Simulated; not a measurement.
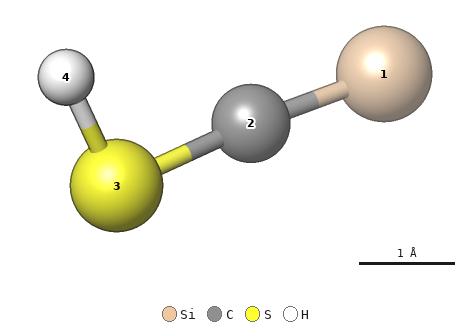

**Figure 1.** The starting structure (ball-and-stick view, seen at a tilt; atoms are numbered from 1 in the order of the input). Bond lengths as drawn: C–S 1.70 Å, C–Si 1.65 Å and H–S 1.38 Å.

## Molecular dynamics, with input and output: CHSSi (part 1 of 2)

The run: molecular dynamics of CHSSi, multiplicity 2. Method and program: UKS B3LYP-D4/STO-3G.

It belongs to a series of runs on one base structure; here: dynamics from the start. Figures and captions count atoms from 1; the log counts them from 0 in places.

## Input
```yaml
crystal:
  periodic: [false, false, false]
  atoms:
    - { symbol: Si, position_ang: [-1.809919, 0.201155, 1.201798] }
    - { symbol: C, position_ang: [-0.52669, 0.187047, 0.167698] }
    - { symbol: S, position_ang: [0.729578, 0.258555, -0.969053] }
    - { symbol: H, position_ang: [1.60703, -0.646767, -0.400444] }
magnetization:
  spin_polarized: true
  initial_magnetization: 1
basis:
  gaussian: { orbitals: STO-3G }
hamiltonian:
  xc: b3lyp
  dispersion: d4
md:
  timestep: 0.5
  n_steps: 100
  ensemble: nve
  temperature: 500.0
  initial_velocities: maxwell_boltzmann
  seed: 121774
```

Machine: 1 thread of Arm Neoverse V1, 24 GiB of memory available, shared host.

Run as:
```bash
dft run input.yaml --threads 1 --pin off --max-ram 2048MiB --backend cpu --events-out ev --progress --plain --runs-dir out
```

## The program's output
```
Engine: dft, aarch64-unknown-linux-gnu
Functional definition: B3LYP
  parameter a0 = 0.2
  parameter ax = 0.72
  parameter ac = 0.81
  exchange = (1 - a0 - ax)*slater_x + ax*b88_x + a0*exact_x
  correlation = (1 - ac)*vwn_rpa_c + ac*lyp_c
305 factors; integrals over basis functions are off by at most 7.2e-6 eV
mean field evaluation 1: about -19535.1383 eV, gradient 1.9e1 eV
mean field evaluation 2: about -19524.4339 eV, gradient 4.5e1 eV
mean field evaluation 4: about -19537.5931 eV, gradient 7.8e-1 eV
mean field evaluation 8: about -19537.5901 eV, gradient 2.4e-2 eV
mean field evaluation 16: about -19537.5901 eV, gradient 3.6e-5 eV
mean field -19537.59013570 eV, -717.9931944329 hartree, gradient 3.6e-5 eV, S^2 0.751491; 0 other end points of the search recorded, 0 dependent functions left out
the calculation of the forces begins
reference -19537.59028189 eV, -717.9931998053 hartree; 19, 18 occupied and 5, 6 virtual orbitals, 305 factors
md step     0: t =     0.00 fs  T =   500.0 K  F+E_penalty+E_count = -19537.76060027 eV  E_kin = 0.129260 eV  conserved = -19537.63134027 eV  (27 SCF iters)
these checks for a lower state are left out or cut short: starts, cluster_reference, orbital_swaps, neighbouring_geometries, increment
305 factors; integrals over basis functions are off by at most 7.2e-6 eV
mean field -19537.58643412 eV, -717.9930584022 hartree, gradient 4.6e-5 eV, S^2 0.751471; 0 other end points of the search recorded, 0 dependent functions left out
the calculation of the forces begins
reference -19537.58658047 eV, -717.9930637803 hartree; 19, 18 occupied and 5, 6 virtual orbitals, 305 factors
md step     1: t =     0.50 fs  T =   486.0 K  F+E_penalty+E_count = -19537.75693240 eV  E_kin = 0.125642 eV  conserved = -19537.63129019 eV  (31 SCF iters, 3 dispersion substeps)
[... from here on the SCF iterations and repeated set-up lines of each step are left out, up to the last step ...]
md step     2: t =     1.00 fs  T =   447.1 K  F+E_penalty+E_count = -19537.74675204 eV  E_kin = 0.115573 eV  conserved = -19537.63117886 eV  (31 SCF iters, 3 dispersion substeps)
md step     3: t =     1.50 fs  T =   389.7 K  F+E_penalty+E_count = -19537.73178482 eV  E_kin = 0.100751 eV  conserved = -19537.63103364 eV  (31 SCF iters, 3 dispersion substeps)
md step     4: t =     2.00 fs  T =   322.7 K  F+E_penalty+E_count = -19537.71431624 eV  E_kin = 0.083435 eV  conserved = -19537.63088173 eV  (27 SCF iters, 3 dispersion substeps)
md step     5: t =     2.50 fs  T =   255.3 K  F+E_penalty+E_count = -19537.69675782 eV  E_kin = 0.066011 eV  conserved = -19537.63074682 eV  (28 SCF iters, 3 dispersion substeps)
md step     6: t =     3.00 fs  T =   195.8 K  F+E_penalty+E_count = -19537.68126532 eV  E_kin = 0.050619 eV  conserved = -19537.63064619 eV  (28 SCF iters, 3 dispersion substeps)
md step     7: t =     3.50 fs  T =   150.3 K  F+E_penalty+E_count = -19537.66944756 eV  E_kin = 0.038856 eV  conserved = -19537.63059182 eV  (27 SCF iters, 3 dispersion substeps)
md step     8: t =     4.00 fs  T =   122.2 K  F+E_penalty+E_count = -19537.66217581 eV  E_kin = 0.031587 eV  conserved = -19537.63058857 eV  (27 SCF iters, 3 dispersion substeps)
md step     9: t =     4.50 fs  T =   111.7 K  F+E_penalty+E_count = -19537.65950941 eV  E_kin = 0.028876 eV  conserved = -19537.63063356 eV  (27 SCF iters, 3 dispersion substeps)
md step    10: t =     5.00 fs  T =   116.2 K  F+E_penalty+E_count = -19537.66075005 eV  E_kin = 0.030035 eV  conserved = -19537.63071523 eV  (28 SCF iters, 3 dispersion substeps)
md step    11: t =     5.50 fs  T =   130.8 K  F+E_penalty+E_count = -19537.66463618 eV  E_kin = 0.033823 eV  conserved = -19537.63081301 eV  (28 SCF iters, 3 dispersion substeps)
md step    12: t =     6.00 fs  T =   150.0 K  F+E_penalty+E_count = -19537.66967417 eV  E_kin = 0.038774 eV  conserved = -19537.63090012 eV  (28 SCF iters, 3 dispersion substeps)
md step    13: t =     6.50 fs  T =   168.7 K  F+E_penalty+E_count = -19537.67456161 eV  E_kin = 0.043612 eV  conserved = -19537.63094930 eV  (30 SCF iters, 3 dispersion substeps)
md step    14: t =     7.00 fs  T =   184.4 K  F+E_penalty+E_count = -19537.67860467 eV  E_kin = 0.047662 eV  conserved = -19537.63094264 eV  (30 SCF iters, 3 dispersion substeps)
md step    15: t =     7.50 fs  T =   197.7 K  F+E_penalty+E_count = -19537.68197873 eV  E_kin = 0.051097 eV  conserved = -19537.63088203 eV  (30 SCF iters, 3 dispersion substeps)
md step    16: t =     8.00 fs  T =   212.3 K  F+E_penalty+E_count = -19537.68567760 eV  E_kin = 0.054883 eV  conserved = -19537.63079428 eV  (28 SCF iters, 3 dispersion substeps)
md step    17: t =     8.50 fs  T =   233.5 K  F+E_penalty+E_count = -19537.69108420 eV  E_kin = 0.060360 eV  conserved = -19537.63072461 eV  (27 SCF iters, 3 dispersion substeps)
md step    18: t =     9.00 fs  T =   265.2 K  F+E_penalty+E_count = -19537.69927248 eV  E_kin = 0.068555 eV  conserved = -19537.63071750 eV  (39 SCF iters, 3 dispersion substeps)
md step    19: t =     9.50 fs  T =   307.7 K  F+E_penalty+E_count = -19537.71033125 eV  E_kin = 0.079537 eV  conserved = -19537.63079381 eV  (28 SCF iters, 3 dispersion substeps)
md step    20: t =    10.00 fs  T =   356.3 K  F+E_penalty+E_count = -19537.72305045 eV  E_kin = 0.092112 eV  conserved = -19537.63093825 eV  (31 SCF iters, 3 dispersion substeps)
md step    21: t =    10.50 fs  T =   402.5 K  F+E_penalty+E_count = -19537.73515386 eV  E_kin = 0.104048 eV  conserved = -19537.63110589 eV  (31 SCF iters, 3 dispersion substeps)
md step    22: t =    11.00 fs  T =   436.1 K  F+E_penalty+E_count = -19537.74398205 eV  E_kin = 0.112738 eV  conserved = -19537.63124359 eV  (31 SCF iters, 3 dispersion substeps)
md step    23: t =    11.50 fs  T =   448.7 K  F+E_penalty+E_count = -19537.74731084 eV  E_kin = 0.115999 eV  conserved = -19537.63131172 eV  (31 SCF iters, 3 dispersion substeps)
md step    24: t =    12.00 fs  T =   435.9 K  F+E_penalty+E_count = -19537.74397264 eV  E_kin = 0.112676 eV  conserved = -19537.63129621 eV  (31 SCF iters, 3 dispersion substeps)
md step    25: t =    12.50 fs  T =   398.0 K  F+E_penalty+E_count = -19537.73409651 eV  E_kin = 0.102889 eV  conserved = -19537.63120719 eV  (31 SCF iters, 3 dispersion substeps)
md step    26: t =    13.00 fs  T =   340.0 K  F+E_penalty+E_count = -19537.71897826 eV  E_kin = 0.087908 eV  conserved = -19537.63106987 eV  (31 SCF iters, 3 dispersion substeps)
md step    27: t =    13.50 fs  T =   270.0 K  F+E_penalty+E_count = -19537.70071087 eV  E_kin = 0.069799 eV  conserved = -19537.63091181 eV  (31 SCF iters, 3 dispersion substeps)
md step    28: t =    14.00 fs  T =   197.2 K  F+E_penalty+E_count = -19537.68174106 eV  E_kin = 0.050982 eV  conserved = -19537.63075947 eV  (28 SCF iters, 3 dispersion substeps)
md step    29: t =    14.50 fs  T =   130.8 K  F+E_penalty+E_count = -19537.66445474 eV  E_kin = 0.033822 eV  conserved = -19537.63063265 eV  (28 SCF iters, 3 dispersion substeps)
md step    30: t =    15.00 fs  T =    78.6 K  F+E_penalty+E_count = -19537.65085659 eV  E_kin = 0.020313 eV  conserved = -19537.63054408 eV  (28 SCF iters, 3 dispersion substeps)
md step    31: t =    15.50 fs  T =    45.9 K  F+E_penalty+E_count = -19537.64235415 eV  E_kin = 0.011853 eV  conserved = -19537.63050093 eV  (25 SCF iters, 3 dispersion substeps)
md step    32: t =    16.00 fs  T =    35.3 K  F+E_penalty+E_count = -19537.63963520 eV  E_kin = 0.009130 eV  conserved = -19537.63050560 eV  (23 SCF iters, 3 dispersion substeps)
md step    33: t =    16.50 fs  T =    46.7 K  F+E_penalty+E_count = -19537.64262697 eV  E_kin = 0.012071 eV  conserved = -19537.63055604 eV  (25 SCF iters, 3 dispersion substeps)
md step    34: t =    17.00 fs  T =    76.9 K  F+E_penalty+E_count = -19537.65053263 eV  E_kin = 0.019887 eV  conserved = -19537.63064529 eV  (27 SCF iters, 3 dispersion substeps)
md step    35: t =    17.50 fs  T =   120.7 K  F+E_penalty+E_count = -19537.66195100 eV  E_kin = 0.031190 eV  conserved = -19537.63076054 eV  (28 SCF iters, 3 dispersion substeps)
md step    36: t =    18.00 fs  T =   171.0 K  F+E_penalty+E_count = -19537.67508997 eV  E_kin = 0.044207 eV  conserved = -19537.63088291 eV  (28 SCF iters, 3 dispersion substeps)
md step    37: t =    18.50 fs  T =   220.8 K  F+E_penalty+E_count = -19537.68807377 eV  E_kin = 0.057085 eV  conserved = -19537.63098848 eV  (31 SCF iters, 3 dispersion substeps)
md step    38: t =    19.00 fs  T =   264.1 K  F+E_penalty+E_count = -19537.69931721 eV  E_kin = 0.068264 eV  conserved = -19537.63105343 eV  (31 SCF iters, 3 dispersion substeps)
md step    39: t =    19.50 fs  T =   297.2 K  F+E_penalty+E_count = -19537.70788899 eV  E_kin = 0.076827 eV  conserved = -19537.63106168 eV  (31 SCF iters, 3 dispersion substeps)
md step    40: t =    20.00 fs  T =   320.0 K  F+E_penalty+E_count = -19537.71374285 eV  E_kin = 0.082729 eV  conserved = -19537.63101422 eV  (31 SCF iters, 3 dispersion substeps)
md step    41: t =    20.50 fs  T =   335.6 K  F+E_penalty+E_count = -19537.71768197 eV  E_kin = 0.086749 eV  conserved = -19537.63093347 eV  (31 SCF iters, 3 dispersion substeps)
md step    42: t =    21.00 fs  T =   348.7 K  F+E_penalty+E_count = -19537.72099242 eV  E_kin = 0.090134 eV  conserved = -19537.63085882 eV  (31 SCF iters, 3 dispersion substeps)
md step    43: t =    21.50 fs  T =   363.6 K  F+E_penalty+E_count = -19537.72482832 eV  E_kin = 0.093996 eV  conserved = -19537.63083207 eV  (28 SCF iters, 3 dispersion substeps)
md step    44: t =    22.00 fs  T =   381.8 K  F+E_penalty+E_count = -19537.72958862 eV  E_kin = 0.098714 eV  conserved = -19537.63087501 eV  (28 SCF iters, 3 dispersion substeps)
md step    45: t =    22.50 fs  T =   400.8 K  F+E_penalty+E_count = -19537.73459480 eV  E_kin = 0.103618 eV  conserved = -19537.63097718 eV  (28 SCF iters, 3 dispersion substeps)
md step    46: t =    23.00 fs  T =   414.5 K  F+E_penalty+E_count = -19537.73825042 eV  E_kin = 0.107151 eV  conserved = -19537.63109968 eV  (32 SCF iters, 3 dispersion substeps)
md step    47: t =    23.50 fs  T =   415.6 K  F+E_penalty+E_count = -19537.73862565 eV  E_kin = 0.107430 eV  conserved = -19537.63119525 eV  (31 SCF iters, 3 dispersion substeps)
md step    48: t =    24.00 fs  T =   398.3 K  F+E_penalty+E_count = -19537.73419239 eV  E_kin = 0.102966 eV  conserved = -19537.63122668 eV  (34 SCF iters, 3 dispersion substeps)
md step    49: t =    24.50 fs  T =   360.6 K  F+E_penalty+E_count = -19537.72440545 eV  E_kin = 0.093225 eV  conserved = -19537.63118016 eV  (34 SCF iters, 3 dispersion substeps)
md step    50: t =    25.00 fs  T =   305.1 K  F+E_penalty+E_count = -19537.70993280 eV  E_kin = 0.078867 eV  conserved = -19537.63106558 eV  (33 SCF iters, 3 dispersion substeps)
md step    51: t =    25.50 fs  T =   238.3 K  F+E_penalty+E_count = -19537.69251843 eV  E_kin = 0.061610 eV  conserved = -19537.63090863 eV  (33 SCF iters, 3 dispersion substeps)
md step    52: t =    26.00 fs  T =   169.6 K  F+E_penalty+E_count = -19537.67458942 eV  E_kin = 0.043847 eV  conserved = -19537.63074192 eV  (28 SCF iters, 3 dispersion substeps)
md step    53: t =    26.50 fs  T =   108.9 K  F+E_penalty+E_count = -19537.65875329 eV  E_kin = 0.028158 eV  conserved = -19537.63059528 eV  (26 SCF iters, 3 dispersion substeps)
md step    54: t =    27.00 fs  T =    65.1 K  F+E_penalty+E_count = -19537.64731852 eV  E_kin = 0.016826 eV  conserved = -19537.63049248 eV  (26 SCF iters, 3 dispersion substeps)
md step    55: t =    27.50 fs  T =    44.3 K  F+E_penalty+E_count = -19537.64191147 eV  E_kin = 0.011463 eV  conserved = -19537.63044844 eV  (24 SCF iters, 3 dispersion substeps)
md step    56: t =    28.00 fs  T =    49.4 K  F+E_penalty+E_count = -19537.64323078 eV  E_kin = 0.012762 eV  conserved = -19537.63046903 eV  (24 SCF iters, 3 dispersion substeps)
md step    57: t =    28.50 fs  T =    78.9 K  F+E_penalty+E_count = -19537.65095016 eV  E_kin = 0.020399 eV  conserved = -19537.63055094 eV  (26 SCF iters, 3 dispersion substeps)
md step    58: t =    29.00 fs  T =   128.0 K  F+E_penalty+E_count = -19537.66377263 eV  E_kin = 0.033091 eV  conserved = -19537.63068170 eV  (29 SCF iters, 3 dispersion substeps)
md step    59: t =    29.50 fs  T =   188.7 K  F+E_penalty+E_count = -19537.67963517 eV  E_kin = 0.048795 eV  conserved = -19537.63084005 eV  (28 SCF iters, 3 dispersion substeps)
md step    60: t =    30.00 fs  T =   251.7 K  F+E_penalty+E_count = -19537.69605432 eV  E_kin = 0.065057 eV  conserved = -19537.63099713 eV  (33 SCF iters, 3 dispersion substeps)
md step    61: t =    30.50 fs  T =   307.4 K  F+E_penalty+E_count = -19537.71058573 eV  E_kin = 0.079465 eV  conserved = -19537.63112088 eV  (34 SCF iters, 3 dispersion substeps)
md step    62: t =    31.00 fs  T =   348.7 K  F+E_penalty+E_count = -19537.72132879 eV  E_kin = 0.090146 eV  conserved = -19537.63118284 eV  (33 SCF iters, 3 dispersion substeps)
md step    63: t =    31.50 fs  T =   372.1 K  F+E_penalty+E_count = -19537.72736192 eV  E_kin = 0.096194 eV  conserved = -19537.63116817 eV  (33 SCF iters, 3 dispersion substeps)
md step    64: t =    32.00 fs  T =   378.6 K  F+E_penalty+E_count = -19537.72895638 eV  E_kin = 0.097871 eV  conserved = -19537.63108494 eV  (40 SCF iters, 3 dispersion substeps)
md step    65: t =    32.50 fs  T =   373.2 K  F+E_penalty+E_count = -19537.72743559 eV  E_kin = 0.096470 eV  conserved = -19537.63096534 eV  (35 SCF iters, 3 dispersion substeps)
md step    66: t =    33.00 fs  T =   362.8 K  F+E_penalty+E_count = -19537.72465921 eV  E_kin = 0.093801 eV  conserved = -19537.63085846 eV  (34 SCF iters, 3 dispersion substeps)
md step    67: t =    33.50 fs  T =   353.8 K  F+E_penalty+E_count = -19537.72227681 eV  E_kin = 0.091468 eV  conserved = -19537.63080846 eV  (28 SCF iters, 3 dispersion substeps)
md step    68: t =    34.00 fs  T =   349.0 K  F+E_penalty+E_count = -19537.72105916 eV  E_kin = 0.090227 eV  conserved = -19537.63083247 eV  (27 SCF iters, 3 dispersion substeps)
md step    69: t =    34.50 fs  T =   347.0 K  F+E_penalty+E_count = -19537.72061999 eV  E_kin = 0.089705 eV  conserved = -19537.63091545 eV  (34 SCF iters, 3 dispersion substeps)
md step    70: t =    35.00 fs  T =   342.8 K  F+E_penalty+E_count = -19537.71964705 eV  E_kin = 0.088630 eV  conserved = -19537.63101720 eV  (32 SCF iters, 3 dispersion substeps)
md step    71: t =    35.50 fs  T =   330.4 K  F+E_penalty+E_count = -19537.71651671 eV  E_kin = 0.085424 eV  conserved = -19537.63109254 eV  (33 SCF iters, 3 dispersion substeps)
md step    72: t =    36.00 fs  T =   305.1 K  F+E_penalty+E_count = -19537.70998752 eV  E_kin = 0.078876 eV  conserved = -19537.63111103 eV  (33 SCF iters, 3 dispersion substeps)
md step    73: t =    36.50 fs  T =   265.4 K  F+E_penalty+E_count = -19537.69968290 eV  E_kin = 0.068618 eV  conserved = -19537.63106510 eV  (33 SCF iters, 3 dispersion substeps)
md step    74: t =    37.00 fs  T =   213.8 K  F+E_penalty+E_count = -19537.68622945 eV  E_kin = 0.055262 eV  conserved = -19537.63096716 eV  (32 SCF iters, 3 dispersion substeps)
md step    75: t =    37.50 fs  T =   155.7 K  F+E_penalty+E_count = -19537.67108484 eV  E_kin = 0.040244 eV  conserved = -19537.63084066 eV  (29 SCF iters, 3 dispersion substeps)
md step    76: t =    38.00 fs  T =    98.5 K  F+E_penalty+E_count = -19537.65618441 eV  E_kin = 0.025473 eV  conserved = -19537.63071092 eV  (30 SCF iters, 3 dispersion substeps)
md step    77: t =    38.50 fs  T =    50.1 K  F+E_penalty+E_count = -19537.64354408 eV  E_kin = 0.012944 eV  conserved = -19537.63060016 eV  (28 SCF iters, 3 dispersion substeps)
md step    78: t =    39.00 fs  T =    17.0 K  F+E_penalty+E_count = -19537.63490956 eV  E_kin = 0.004387 eV  conserved = -19537.63052298 eV  (27 SCF iters, 3 dispersion substeps)
md step    79: t =    39.50 fs  T =     3.9 K  F+E_penalty+E_count = -19537.63150247 eV  E_kin = 0.001013 eV  conserved = -19537.63048916 eV  (24 SCF iters, 3 dispersion substeps)
md step    80: t =    40.00 fs  T =    13.0 K  F+E_penalty+E_count = -19537.63386009 eV  E_kin = 0.003357 eV  conserved = -19537.63050262 eV  (24 SCF iters, 3 dispersion substeps)
md step    81: t =    40.50 fs  T =    43.3 K  F+E_penalty+E_count = -19537.64176724 eV  E_kin = 0.011205 eV  conserved = -19537.63056209 eV  (28 SCF iters, 3 dispersion substeps)
md step    82: t =    41.00 fs  T =    91.3 K  F+E_penalty+E_count = -19537.65427291 eV  E_kin = 0.023610 eV  conserved = -19537.63066256 eV  (28 SCF iters, 3 dispersion substeps)
md step    83: t =    41.50 fs  T =   150.8 K  F+E_penalty+E_count = -19537.66978844 eV  E_kin = 0.038996 eV  conserved = -19537.63079195 eV  (28 SCF iters, 3 dispersion substeps)
md step    84: t =    42.00 fs  T =   214.1 K  F+E_penalty+E_count = -19537.68628524 eV  E_kin = 0.055353 eV  conserved = -19537.63093224 eV  (29 SCF iters, 3 dispersion substeps)
md step    85: t =    42.50 fs  T =   272.8 K  F+E_penalty+E_count = -19537.70159170 eV  E_kin = 0.070533 eV  conserved = -19537.63105901 eV  (32 SCF iters, 3 dispersion substeps)
md step    86: t =    43.00 fs  T =   319.6 K  F+E_penalty+E_count = -19537.71377921 eV  E_kin = 0.082634 eV  conserved = -19537.63114567 eV  (35 SCF iters, 3 dispersion substeps)
md step    87: t =    43.50 fs  T =   349.7 K  F+E_penalty+E_count = -19537.72157602 eV  E_kin = 0.090406 eV  conserved = -19537.63117001 eV  (35 SCF iters, 3 dispersion substeps)
md step    88: t =    44.00 fs  T =   362.0 K  F+E_penalty+E_count = -19537.72469842 eV  E_kin = 0.093574 eV  conserved = -19537.63112413 eV  (35 SCF iters, 3 dispersion substeps)
md step    89: t =    44.50 fs  T =   359.5 K  F+E_penalty+E_count = -19537.72395077 eV  E_kin = 0.092928 eV  conserved = -19537.63102272 eV  (35 SCF iters, 3 dispersion substeps)
md step    90: t =    45.00 fs  T =   348.4 K  F+E_penalty+E_count = -19537.72097764 eV  E_kin = 0.090074 eV  conserved = -19537.63090348 eV  (28 SCF iters, 3 dispersion substeps)
md step    91: t =    45.50 fs  T =   336.0 K  F+E_penalty+E_count = -19537.71767385 eV  E_kin = 0.086859 eV  conserved = -19537.63081441 eV  (28 SCF iters, 3 dispersion substeps)
md step    92: t =    46.00 fs  T =   327.4 K  F+E_penalty+E_count = -19537.71544448 eV  E_kin = 0.084652 eV  conserved = -19537.63079254 eV  (28 SCF iters, 3 dispersion substeps)
md step    93: t =    46.50 fs  T =   324.1 K  F+E_penalty+E_count = -19537.71463777 eV  E_kin = 0.083791 eV  conserved = -19537.63084689 eV  (27 SCF iters, 3 dispersion substeps)
md step    94: t =    47.00 fs  T =   322.9 K  F+E_penalty+E_count = -19537.71442649 eV  E_kin = 0.083476 eV  conserved = -19537.63095052 eV  (28 SCF iters, 3 dispersion substeps)
md step    95: t =    47.50 fs  T =   317.8 K  F+E_penalty+E_count = -19537.71321291 eV  E_kin = 0.082157 eV  conserved = -19537.63105546 eV  (33 SCF iters, 3 dispersion substeps)
md step    96: t =    48.00 fs  T =   302.6 K  F+E_penalty+E_count = -19537.70935239 eV  E_kin = 0.078236 eV  conserved = -19537.63111626 eV  (34 SCF iters, 3 dispersion substeps)
md step    97: t =    48.50 fs  T =   273.7 K  F+E_penalty+E_count = -19537.70185909 eV  E_kin = 0.070752 eV  conserved = -19537.63110731 eV  (35 SCF iters, 3 dispersion substeps)
md step    98: t =    49.00 fs  T =   231.3 K  F+E_penalty+E_count = -19537.69081986 eV  E_kin = 0.059792 eV  conserved = -19537.63102815 eV  (35 SCF iters, 3 dispersion substeps)
md step    99: t =    49.50 fs  T =   179.9 K  F+E_penalty+E_count = -19537.67741908 eV  E_kin = 0.046520 eV  conserved = -19537.63089887 eV  (28 SCF iters, 3 dispersion substeps)
these checks for a lower state are left out or cut short: starts, cluster_reference, orbital_swaps, neighbouring_geometries, increment
305 factors; integrals over basis functions are off by at most 7.4e-6 eV
mean field -19537.49397125 eV, -717.9896604543 hartree, gradient 2.3e-5 eV, S^2 0.751771; 0 other end points of the search recorded, 0 dependent functions left out
the calculation of the forces begins
reference -19537.49411751 eV, -717.9896658292 hartree; 19, 18 occupied and 5, 6 virtual orbitals, 305 factors
305 factors; integrals over basis functions are off by at most 7.4e-6 eV
mean field evaluation 736: about -19524.7835 eV, gradient 4.4e1 eV
mean field -19537.49397125 eV, -717.9896604543 hartree, gradient 2.3e-5 eV, S^2 0.751771; 3 other end points of the search recorded, 0 dependent functions left out
the calculation of the forces begins
reference -19537.49411751 eV, -717.9896658292 hartree; 19, 18 occupied and 5, 6 virtual orbitals, 305 factors
md step   100: t =    50.00 fs  T =   127.2 K  F+E_penalty+E_count = -19537.66364158 eV  E_kin = 0.032892 eV  conserved = -19537.63074983 eV  (40 SCF iters, 3 dispersion substeps)
```

Timing: the B3LYP-D4/STO-3G dynamics run behind this (4 atoms in its input) took 1.8 min (wall time) on one thread of Arm Neoverse V1. The machine was shared with other jobs. The program was a development build.
